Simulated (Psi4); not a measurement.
# SiHSBr (SMILES S[Si]Br) at DSD-PBEP86/def2-SVPD (density fitting for correlation)

Aim: the vertical ionisation energy of SiHSBr at DSD-PBEP86/def2-SVPD (density fitting for correlation), from 2 runs. 

The calculation is run with Psi4 1.11.

1 further run of the same task is left out (set aside as unsound or not needed).

### Step 1. The system as given

SiHSBr: 4 atoms, total charge 0, spin state singlet. As SMILES, `S[Si]Br`. Geometry: relaxed at PBE0-D4/def2-TZVP.

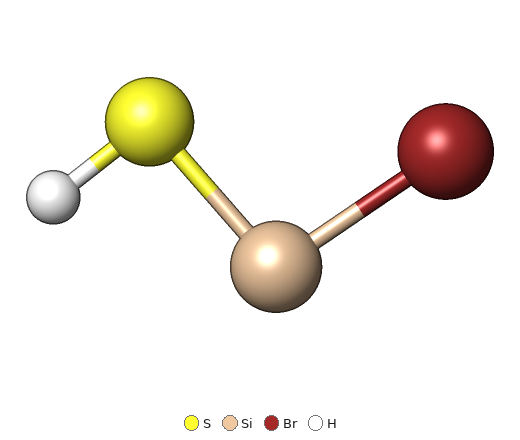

The structure, seen from a chosen angle (sulfur yellow, silicon light orange, bromine red, hydrogen white).

### Step 2. A single-point energy at DSD-PBEP86/def2-SVPD (density fitting for correlation)

File input.inp:

```
memory 1600 MB

molecule m {
  0 1
  S
  Si 1 r2
  Br 2 r3 1 a3
  H 1 r4 2 a4 3 d4

  r2 = 2.131955
  r3 = 2.25788
  a3 = 97.0131
  r4 = 1.346655
  a4 = 93.07109
  d4 = -179.99932
  units angstrom
  symmetry c1
}

set {
  basis                def2-SVPD
  reference            rks
  puream               true
  e_convergence        1e-09
  d_convergence        1e-08
  scf_type             pk
  dft_radial_points    99
  dft_spherical_points 590
  num_frozen_docc      19
}

energy_value, wavefunction = energy("dsd-pbep86", return_wfn=True)
```

Command:

```sh
psi4 -n 1 input.inp input.out
```

input.out:

```text
[...]
  Running in c1 symmetry.
[...]
  Nuclear repulsion =  273.940450460814191
[...]
  Multiplicity = 1
[...]
  Nalpha       = 33
  Nbeta        = 33
[...]
    Number of basis functions: 100
[...]
   @RKS iter   1: -3259.99368182501030   -1.67903e+00   1.19136e-02 ADIIS/DIIS
[...]
   @RKS iter  12: -3260.25163382479604   -6.82121e-12   3.28347e-09 DIIS
[...]
    Orbital Energies [Eh]
    ---------------------
    Doubly Occupied:
       1A   -487.473450     2A    -90.874971     3A    -67.905323
       4A    -64.216103     5A    -57.740351     6A    -57.739444
       7A    -57.739066     8A     -9.447394     9A     -8.636485
      10A     -7.134273    11A     -7.129219    12A     -7.127747
      13A     -6.417020    14A     -6.415117    15A     -6.413400
      16A     -5.907286    17A     -4.098235    18A     -4.097404
      19A     -4.095341    20A     -3.004449    21A     -3.002944
      22A     -3.001521    23A     -2.996923    24A     -2.996834
      25A     -0.951271    26A     -0.910480    27A     -0.605013
      28A     -0.513931    29A     -0.451093    30A     -0.414005
      31A     -0.398008    32A     -0.369628    33A     -0.324848
[...]
  @RKS Final Energy: -3260.25163382479604
   => Energetics <=
    Nuclear Repulsion Energy =            273.9404504608141906
    One-Electron Energy =               -5079.7475377089167523
    Two-Electron Energy =                1584.7178324004721617
    DFT Exchange-Correlation Energy =     -39.1623789771660498
    Empirical Dispersion Energy =           0.0000000000000000
    VV10 Nonlocal Energy =                  0.0000000000000000
    Total Energy =                      -3260.2516338247960448
[...]
 Multipole Moments:
 ------------------------------------------------------------------------------------
     Multipole            Electronic (a.u.)      Nuclear  (a.u.)        Total (a.u.)
 ------------------------------------------------------------------------------------
 L = 1.  Multiply by 2.5417464519 to convert [e a0] to [Debye]
 Dipole X            :         -0.0000125            0.0000158            0.0000033
 Dipole Y            :        -10.0462014           10.8084835            0.7622821
 Dipole Z            :          6.9291555           -7.0324556           -0.1033001
 Magnitude           :                                                    0.7692496
[...]
```

Wall time 9.9 s (1 thread of AMD EPYC 9R45 (Zen 5), shared host); peak memory 0.67 GiB.

### Step 3. The doublet cation, same level

File brhssi.in:

```
memory 1600 MB

molecule {
  1 2
  S     -0.100100     0.958900    -0.584700
  Si    -0.298800    -0.908900     0.423800
  Br     1.856500    -1.105400     1.067300
  H     -1.402100     0.995100    -0.926700
  symmetry c1
  no_reorient
  no_com
}

set {
  basis def2-SVPD
  reference uks
  puream true
  e_convergence 1e-09
  d_convergence 1e-08
  scf_type pk
  dft_radial_points 99
  dft_spherical_points 590
  num_frozen_docc 19
  maxiter 200
}

e, wfn = energy("dsd-pbep86", return_wfn=True)
```

Command:

```sh
psi4 brhssi.in brhssi.out -n 1
```

brhssi.out:

```text
[...]
  Running in c1 symmetry.
[...]
  Nuclear repulsion =  273.940462620798257
[...]
  Multiplicity = 2
[...]
  Nalpha       = 33
  Nbeta        = 32
[...]
    Number of basis functions: 100
[...]
   @UKS iter   1: -3259.61417443984374   -1.29952e+00   1.19828e-02 ADIIS/DIIS
[...]
   @UKS iter  17: -3259.91897747051598    5.00222e-12   7.38472e-09 DIIS
[...]
   @S^2 Observed:                7.694494744E-01
[...]
    Orbital Energies [Eh]
    ---------------------
    Alpha Occupied:
       1A   -487.700594     2A    -91.110564     3A    -68.191039
       4A    -64.441982     5A    -57.967583     6A    -57.964813
       7A    -57.964801     8A     -9.673278     9A     -8.869399
      10A     -7.363204    11A     -7.352740    12A     -7.352630
      13A     -6.652969    14A     -6.647956    15A     -6.644649
      16A     -6.188856    17A     -4.382667    18A     -4.379767
      19A     -4.376334    20A     -3.232022    21A     -3.228926
      22A     -3.228778    23A     -3.220018    24A     -3.220011
      25A     -1.174986    26A     -1.134377    27A     -0.843507
      28A     -0.737152    29A     -0.679246    30A     -0.624146
      31A     -0.622965    32A     -0.587813    33A     -0.578131
[...]
  @UKS Final Energy: -3259.91897747051598
   => Energetics <=
    Nuclear Repulsion Energy =            273.9404626207982574
    One-Electron Energy =               -5064.3825392107355583
    Two-Electron Energy =                1569.5941802850250042
    DFT Exchange-Correlation Energy =     -39.0710811656035801
    Empirical Dispersion Energy =           0.0000000000000000
    VV10 Nonlocal Energy =                  0.0000000000000000
    Total Energy =                      -3259.9189774705164382
[...]
 Multipole Moments:
 ------------------------------------------------------------------------------------
     Multipole            Electronic (a.u.)      Nuclear  (a.u.)        Total (a.u.)
 ------------------------------------------------------------------------------------
 L = 1.  Multiply by 2.5417464519 to convert [e a0] to [Debye]
 Dipole X            :       -109.6878091          109.2084066           -0.4794025
 Dipole Y            :         65.3053378          -66.2842225           -0.9788847
 Dipole Z            :        -61.9701410           62.3738123            0.4036713
 Magnitude           :                                                    1.1623221
[...]
```

It took 18 s on 1 thread of AMD EPYC 9R45 (Zen 5), shared host; peak memory 0.67 GiB.

### Step 4. What came out

At DSD-PBEP86/def2-SVPD (density fitting for correlation), 19 core orbitals frozen:

| quantity | value |
| --- | --- |
| singlet SiHSBr: total energy | -3260.49357 Eh |
| singlet SiHSBr: HOMO energy (SCF part's orbitals) | -8.84 eV |
| singlet SiHSBr: LUMO energy (SCF part's orbitals) | -0.85 eV |
| singlet SiHSBr: HOMO–LUMO gap (SCF part's orbitals) | 7.99 eV |
| doublet cation: total energy | -3260.15130 Eh |
| doublet cation: HOMO energy (SCF part's orbitals) (highest over α and β) | -15.67 eV |
| doublet cation: LUMO energy (SCF part's orbitals) (lowest over α and β) | -9.26 eV |
| doublet cation: ⟨S²⟩ | 0.769 |
| vertical ionisation energy (to the doublet cation) | 9.314 eV |

Removing an electron at fixed nuclei costs 9.31 eV (215 kcal/mol). The negative HOMO energy of the first species, 8.84 eV, lies 0.47 eV below that difference.
